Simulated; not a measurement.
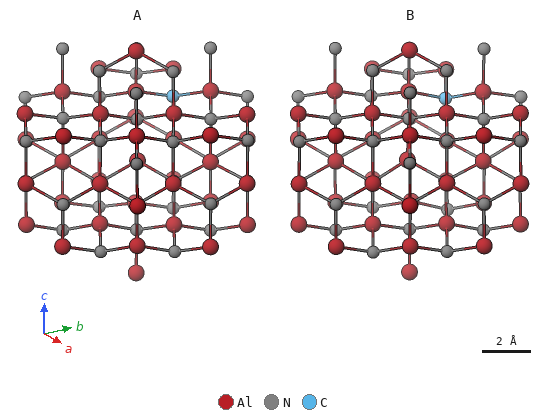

Two geometries of a defect cell of composition Al48N46C (cell charge −1), drawn at one scale. One is the start of a relaxation, the other its converged end. A ball-and-stick model of the atoms within 5.8 Å of the atom that moves most (axes of the cell of the calculation (origin shifted)), seen from a free direction.

These are results of DFT, PBEsol, PAW, plane waves, not measurements. Settings: plane-wave cutoff 420 eV; k-point mesh 1 × 1 × 1; mesh shifted by (0.25, 0.25, 0.25); collinear spin; atoms relaxed in a fixed cell; force threshold 0.03 eV/Å; at most 80 steps.

> Which one is relaxed?

Structure B is the relaxed one. The atom that moves furthest is an Al atom (0.16 Å along [−2 −1 0]). By element the largest moves are Al 0.16 Å, N 0.12 Å, C 0.10 Å. The cell stays as it was. Among the contacts that change: Al–N 1.848 → 1.951 Å, Al–N 1.830 → 1.902 Å, Al–N 1.860 → 1.914 Å, Al–N 1.953 → 1.899 Å. Bond angles that change, for instance: N–Al–N 114.1° → 107.1°, Al–N–Al 111.3° → 105.5°, Al–N–Al 108.3° → 102.6°. The energy falls by 1.554 eV per cell of the calculation in 6 geometry steps. Largest force component: 1.4 eV/Å at the start, 0.026 eV/Å at the end.

Limits of the set-up: the cell is charged, on a uniform background, and energies carry no finite-size correction.

Timing: the PBEsol relaxation behind this (95 atoms in its input) took 2.3 min of wall time on 7 threads of Arm Neoverse V2. The host was shared, so the time is rough. The program was a development build.
